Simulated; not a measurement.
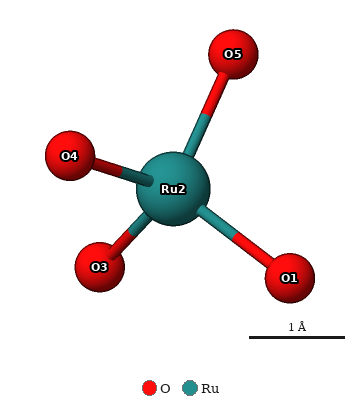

*The input geometry (ball-and-stick view, seen at a tilt; atoms are numbered from 1 in the order of the input). Sticks mark near contacts.*

**Run report: RuO4, geometry relaxation**

- system: RuO4, SMILES [O]=[Ru](=[O])(=[O])=[O]
- method: B3LYP/def2-SVP, RKS, core potentials def2-SVP

The geometry comes from this level: PBE0-D4/def2-TZVP. Figures and captions count atoms from 1; the log counts them from 0 in places.

**Input**
```yaml
crystal:
  periodic: [false, false, false]
  atoms:
    - symbol: O
      position_ang: [-0.839900, -0.286700, 1.406400]
    - symbol: Ru
      position_ang: [0.000000, 0.000000, 0.000000]
    - symbol: O
      position_ang: [1.399200, -0.898800, -0.003100]
    - symbol: O
      position_ang: [-0.938400, -0.430700, -1.303700]
    - symbol: O
      position_ang: [0.379100, 1.616200, -0.099600]
basis:
  gaussian: {orbitals: def2-SVP}
hamiltonian: {xc: {name: B3LYP}}
relax: {}
```

Run as:
```bash
dft run molecule.yaml --threads 1 --pin off --max-ram 3480MiB --events-out events.jsonl --progress --plain --runs-dir runs
```

**Output**
```
The last accepted step is kept in runs//last_step.txt (removed where the run ends without a failure and the disk answers)
Functional definition: B3LYP
  name "B3LYP"
  parameter a0 = 0.2
  parameter ax = 0.72
  parameter ac = 0.81
  exchange = (1 - a0 - ax)*slater_x + ax*b88_x + a0*exact_x
  correlation = (1 - ac)*vwn_rpa_c + ac*lyp_c
918 factors; integrals over basis functions are off by at most 1.6e-4 eV
mean field evaluation 1: about -10733.3738 eV, gradient 1.3e2 eV
mean field evaluation 2: about -10573.3699 eV, gradient 2.9e2 eV
mean field evaluation 4: about -10761.5329 eV, gradient 1.3e1 eV
mean field evaluation 8: about -10761.9348 eV, gradient 3.6e-1 eV
mean field evaluation 16: about -10761.9351 eV, gradient 3.0e-5 eV
mean field -10761.93512311 eV, -395.4938210726 hartree, gradient 3.0e-5 eV, S^2 0.000000; 0 other end points of the search recorded, 0 dependent functions left out
the calculation of the forces begins
reference -10761.93539802 eV, -395.4938311753 hartree; 24, 24 occupied and 63, 63 virtual orbitals, 918 factors
relax step   1: F+E_penalty+E_count = -10761.93512311 eV  Δ(F+E_penalty+E_count) = +0.000e0 eV  max|allowed force component| = 8.939e-1 eV/Å  Δτ_max = 0.0000 Å  (29 SCF iters, accepted)
these checks for a lower state are left out or cut short: starts, cluster_reference, orbital_swaps, neighbouring_geometries, increment
918 factors; integrals over basis functions are off by at most 1.7e-4 eV
mean field -10761.96285593 eV, -395.4948402351 hartree, gradient 1.7e-5 eV, S^2 0.000000; 0 other end points of the search recorded, 0 dependent functions left out
the calculation of the forces begins
reference -10761.96313132 eV, -395.4948503553 hartree; 24, 24 occupied and 63, 63 virtual orbitals, 918 factors
relax step   2: F+E_penalty+E_count = -10761.96285593 eV  Δ(F+E_penalty+E_count) = -2.773e-2 eV  max|allowed force component| = 1.560e-1 eV/Å  Δτ_max = 0.0129 Å  (33 SCF iters, accepted)
these checks for a lower state are left out or cut short: starts, cluster_reference, orbital_swaps, neighbouring_geometries, increment
918 factors; integrals over basis functions are off by at most 1.7e-4 eV
mean field -10761.96377510 eV, -395.4948740138 hartree, gradient 1.6e-5 eV, S^2 0.000000; 0 other end points of the search recorded, 0 dependent functions left out
the calculation of the forces begins
reference -10761.96405059 eV, -395.4948841378 hartree; 24, 24 occupied and 63, 63 virtual orbitals, 918 factors
relax step   3: F+E_penalty+E_count = -10761.96377510 eV  Δ(F+E_penalty+E_count) = -9.192e-4 eV  max|allowed force component| = 3.571e-3 eV/Å  Δτ_max = 0.0028 Å  (33 SCF iters, accepted)
918 factors; integrals over basis functions are off by at most 1.7e-4 eV
mean field evaluation 32: about -10761.8879 eV, gradient 2.6e-1 eV
```

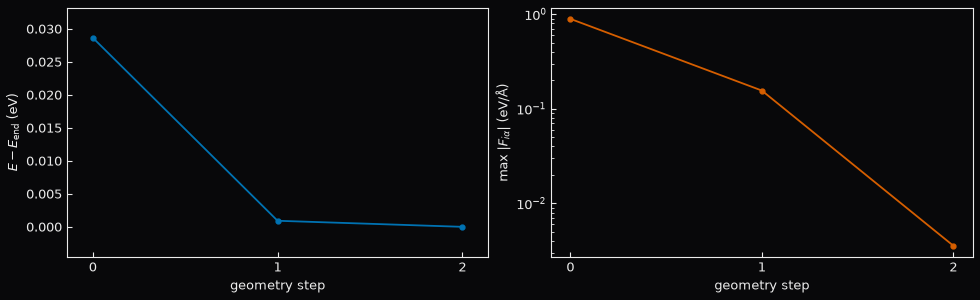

*Progress of the relaxation, step by step (the first geometry is step 0 here and step 1 in the log).*

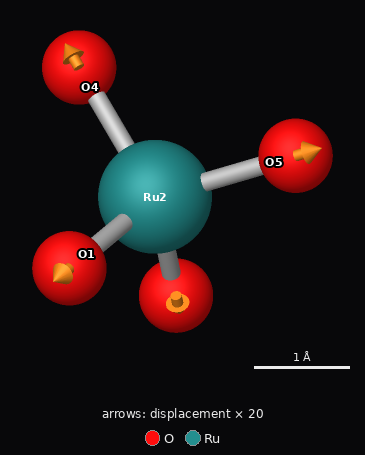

*The starting structure with the displacements as orange arrows, magnified 20 times (ball-and-stick view, seen at a tilt). The two geometries are laid on each other by the best rigid fit.*

Over 2 geometry steps the energy falls by 0.029 eV. Largest force component: 0.89 eV/Å at the start, 0.0036 eV/Å at the end. The largest moves after the best rigid fit, 0.016 Å, are those of O1, O3, O4 and O5. Ru stays in place. Distances before and after: O1–Ru2 1.663 → 1.679 Å. (Atoms are counted from 1 in the order of the input.)

```
mean field -10761.96377510 eV, -395.4948740138 hartree, gradient 1.6e-5 eV, S^2 0.000000; 1 other end points of the search recorded, 0 dependent functions left out
the calculation of the forces begins
reference -10761.96405059 eV, -395.4948841378 hartree; 24, 24 occupied and 63, 63 virtual orbitals, 918 factors
Total energy: -10761.96405059 eV, -395.4948841378 hartree
Atom 0 at    -0.847860    -0.289419     1.419720 Å, force    -0.001886    -0.000653     0.003163 eV/Å
Atom 1 at     0.000000    -0.000000     0.000000 Å, force    -0.000011     0.000039    -0.000048 eV/Å
Atom 2 at     1.412453    -0.907304    -0.003130 Å, force     0.003139    -0.002015     0.000001 eV/Å
Atom 3 at    -0.947268    -0.434744    -1.316024 Å, force    -0.002079    -0.000943    -0.002885 eV/Å
Atom 4 at     0.382675     1.631467    -0.100567 Å, force     0.000837     0.003571    -0.000231 eV/Å
Dipole moment:     0.000000    -0.000001     0.000001 e Å
```

**Trajectory as extended XYZ (Å, eV, eV/Å), 3 frames, from step=1 to step=3**
```
5
Properties=species:S:1:pos:R:3:forces:R:3 step=1 energy=-10761.93512
O    -0.8399   -0.2867    1.4064   -0.4658  -0.1590   0.7799
Ru    0.0000    0.0000    0.0000   -0.0004   0.0014  -0.0017
O     1.3992   -0.8988   -0.0031    0.7756  -0.4982  -0.0017
O    -0.9384   -0.4307   -1.3037   -0.5191  -0.2381  -0.7212
O     0.3791    1.6162   -0.0996    0.2096   0.8939  -0.0553
5
Properties=species:S:1:pos:R:3:forces:R:3 step=2 energy=-10761.96286
O    -0.8464   -0.2889    1.4173   -0.0814  -0.0278   0.1363
Ru    0.0000    0.0000    0.0000   -0.0001   0.0004  -0.0005
O     1.4101   -0.9058   -0.0031    0.1356  -0.0871  -0.0003
O    -0.9457   -0.4340   -1.3138   -0.0906  -0.0415  -0.1259
O     0.3820    1.6288   -0.1004    0.0366   0.1560  -0.0097
5
Properties=species:S:1:pos:R:3:forces:R:3 step=3 energy=-10761.96378
O    -0.8479   -0.2894    1.4197   -0.0019  -0.0007   0.0032
Ru    0.0000    0.0000    0.0000    0.0000   0.0000   0.0000
O     1.4125   -0.9073   -0.0031    0.0031  -0.0020   0.0000
O    -0.9473   -0.4347   -1.3160   -0.0021  -0.0009  -0.0029
O     0.3827    1.6315   -0.1006    0.0008   0.0036  -0.0002
```

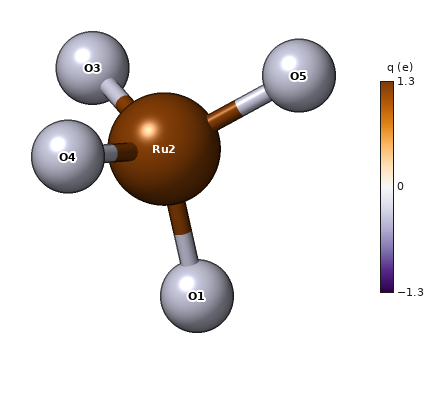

*Mulliken charges, as the colour of each atom (ball-and-stick view, seen at a tilt; atoms are numbered from 1 in the order of the input).*

By element: O −0.31 and Ru +1.25 e.

**Key numbers**

| quantity | value |
| --- | --- |
| outcome | converged |
| total energy | −395.494884 hartree |
| basis functions | 87 |
| largest force | 0.004 eV/Å |
| SCF solution under orbital rotations | stable |
| dipole moment | 0.00 D |
| hardware | 1 thread of Arm Neoverse V2, 24 GiB of memory available, shared host |
| wall time | 13 s |
| peak memory | 0.17 GiB |
